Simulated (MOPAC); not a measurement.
**Si2H5SCl (SMILES [SiH3]S[SiH2]Cl) at PM7**

What is the vertical ionisation energy of Si2H5SCl at PM7? 

The results are computed with MOPAC 23.2.5.

2 further runs of the same task are left out: 2 set aside as unsound or not needed.

## Step 1: The molecule

The species is Si2H5SCl (9 atoms), meant as a singlet with charge 0. SMILES: `[SiH3]S[SiH2]Cl`. Geometry: optimised at PM7. This is one conformer, not always the lowest.

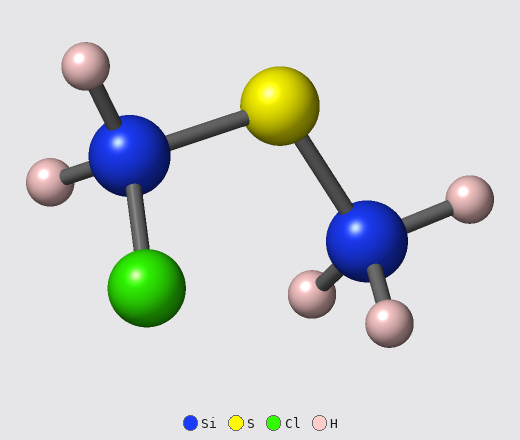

The structure, seen from a chosen angle (silicon blue, sulfur yellow, chlorine green, hydrogen pink).

## Step 2: Vibrational wavenumbers at PM7

File mol.mop:

```
PM7 FORCE THERMO(200,600,200) AUX(PRECISION=6) THREADS=1
job ClH5SSi2

Si    -0.719092 1     1.600588 1    -0.209947 1
S      0.695480 1     0.549800 1     1.005919 1
Si     0.822671 1    -1.474758 1     0.407299 1
Cl     0.984496 1    -1.627648 1    -1.614653 1
H     -2.077862 1     1.078987 1    -0.090345 1
H     -0.717113 1     2.984398 1     0.257789 1
H     -0.371339 1     1.599026 1    -1.629197 1
H     -0.331723 1    -2.276829 1     0.820158 1
H      2.006488 1    -2.053872 1     1.047054 1
```

On the command line:

```sh
$ mopac mol.mop
```

mol.out, shortened:

```text
MOPAC v23.2.5
PM7 CALCULATION RESULTS
[...]
           Empirical Formula: H5 Si2 S Cl  =     9 atoms
      MOLECULAR POINT GROUP   :   C1
[...]
 DIPOLE           X         Y         Z       TOTAL
 POINT-CHG.    -0.813     0.203    -1.827     2.010
 HYBRID         0.303    -0.336     0.502     0.676
 SUM           -0.510    -0.133    -1.324     1.425
          GRADIENT NORM =   0.00862
[...]
          ZERO POINT ENERGY      28.386 KCAL/MOL
[...]
 FREQUENCY            36.04         Si1 -- S 2         +18.2% (726.8%)      0.0%
[...]
 FREQUENCY            87.55         Si1 -- H 6         +32.4% (412.8%)      6.9%
[...]
 FREQUENCY          2282.59         Si1 -- H 7         +72.5% ( 85.9%)     99.7%
[...]
 FREQUENCY          2284.90         Si3 -- H 8         +51.0% ( 71.1%)     98.7%
[...]
 FREQUENCY          2285.91         Si1 -- H 6         +51.2% ( 72.1%)     98.6%
[...]
 FREQUENCY          2298.88         Si1 -- H 5         +49.0% ( 69.1%)     99.0%
[...]
   TEMP. (K)   PARTITION FUNCTION   H.O.F.    ENTHALPY  HEAT CAPACITY ENTROPY
                                   KCAL/MOL   CAL/MOLE    CAL/K/MOL  CAL/K/MOL
 298.00  VIB.     0.1280D+03                  2870.7526    18.7149    19.2757
         ROT.     0.3264D+06                   888.2803     2.9808    28.2102
         INT.     0.4179D+08                  3759.0329    21.6957    47.4859
         TRA.     0.1412D+28                  1480.4672     4.9680    40.4684
         TOT.                      -52.758    5239.5001    26.6637    87.9543
 200.00  VIB.     0.2565D+02                  1317.7254    12.7073    13.0362
         ROT.     0.1795D+06                   596.1613     2.9808    27.0215
[...]
           FORCE CONSTANT IN CARTESIAN COORDINATES (Millidynes/A)
    ATOM   CHEMICAL       X               Y               Z
   NUMBER   SYMBOL  FORCE CONSTANT  FORCE CONSTANT  FORCE CONSTANT
      1      Si        3.634805        4.513992        4.354068
      2       S        2.778696        2.541011        0.290621
      3      Si        4.287024        3.680481        4.104193
      4      Cl        0.828912        1.124422        1.560163
      5       H        0.703311        0.756605        2.093560
      6       H        0.493630        2.788341        0.245719
      7       H        0.702853        0.823897        2.010111
      8       H        0.277634        0.854625        2.407509
      9       H        2.856505        0.283236        0.379805
[...]
 * JOB ENDED NORMALLY *
[...]
```

Run time: 0.42 s. Hardware: 1 thread of Arm Neoverse V1, shared host.

## Step 3: The doublet cation: the energy at PM7

File calc.mop:

```
DOUBLET UHF DISP 1SCF CHARGE=1 PM7 THREADS=1 AUX(PRECISION=6)
ClH5SSi2 energy

Si    -0.719092 +1     1.600588 +1    -0.209947 +1
S      0.695480 +1     0.549800 +1     1.005919 +1
Si     0.822671 +1    -1.474758 +1     0.407299 +1
Cl     0.984496 +1    -1.627648 +1    -1.614653 +1
H     -2.077862 +1     1.078987 +1    -0.090345 +1
H     -0.717113 +1     2.984398 +1     0.257789 +1
H     -0.371339 +1     1.599026 +1    -1.629197 +1
H     -0.331723 +1    -2.276829 +1     0.820158 +1
H      2.006488 +1    -2.053872 +1     1.047054 +1
```

On the command line:

```sh
$ mopac calc.mop
```

calc.out, shortened:

```text
MOPAC v23.2.5
PM7 CALCULATION RESULTS
[...]
           Empirical Formula: H5 Si2 S Cl  =     9 atoms
      MOLECULAR POINT GROUP   :   C1
[...]
     SCF FIELD WAS ACHIEVED
[...]
                              SUM =        167.48834 KCAL/MOL = FINAL HEAT OF FORMATION
          TOTAL ENERGY            =       -706.28966 EV
          ELECTRONIC ENERGY       =      -1990.44415 EV
          CORE-CORE REPULSION     =       1284.15449 EV
          COSMO AREA              =        153.48 SQUARE ANGSTROMS
          COSMO VOLUME            =        155.41 CUBIC ANGSTROMS
          IONIZATION POTENTIAL    =         15.670214 EV
          ALPHA SOMO LUMO (EV)    =        -15.787 -7.482
          BETA  SOMO LUMO (EV)    =        -15.670 -9.205
          NO. OF ALPHA ELECTRONS  =         13
          NO. OF BETA  ELECTRONS  =         12
          MOLECULAR WEIGHT        =        128.7235         POINT GROUP:  C1
[...]
              NET ATOMIC CHARGES AND DIPOLE CONTRIBUTIONS
  ATOM NO.   TYPE          CHARGE      No. of ELECS.   s-Pop       p-Pop       d-Pop
    1         Si           0.093040        3.9070     0.92954     2.86616     0.11127
    2          S           0.328816        5.6712     1.83698     3.73504     0.09916
    3         Si           0.165155        3.8348     0.90478     2.76868     0.16139
    4         Cl          -0.102120        7.1021     1.98358     5.11595     0.00259
    5          H           0.090016        0.9100     0.90998
    6          H           0.093562        0.9064     0.90644
    7          H           0.094642        0.9054     0.90536
    8          H           0.116091        0.8839     0.88391
    9          H           0.120798        0.8792     0.87920
 DIPOLE           X         Y         Z       TOTAL
 POINT-CHG.    -1.650     2.599     3.722     4.830
 HYBRID         0.505     0.215     0.029     0.550
 SUM           -1.145     2.814     3.751     4.827
[...]
                    (S**2)  =    0.769384
[...]
 * JOB ENDED NORMALLY *
[...]
```

It took 0.04 s on 1 thread of Arm Neoverse V1, shared host.

## Step 4: Outcome

Level: PM7.

| quantity | value |
| --- | --- |
| run 2, PM7: heat of formation | -52.8 kcal/mol |
| run 2, PM7: lowest harmonic wavenumber | 36 cm⁻¹ |
| run 2, PM7: highest harmonic wavenumber | 2299 cm⁻¹ |
| run 2, PM7: zero-point energy | 118.8 kJ/mol |
| doublet cation: total energy | -25.95567 Eh |
| doublet cation: HOMO energy (over α and β) | -15.67 eV |
| doublet cation: LUMO energy (over α and β) | -9.21 eV |
| doublet cation: dispersion energy | -1.21 kJ/mol |
| doublet cation: heat of formation | 167.5 kcal/mol |
| doublet cation: ⟨S²⟩ | 0.769 |
| vertical ionisation energy (to the doublet cation) | 9.551 eV |

What this shows: The vertical ionisation energy comes to 9.55 eV (922 kJ/mol). All 21 modes (run 2, PM7) are real, so the shape is a minimum at this level.
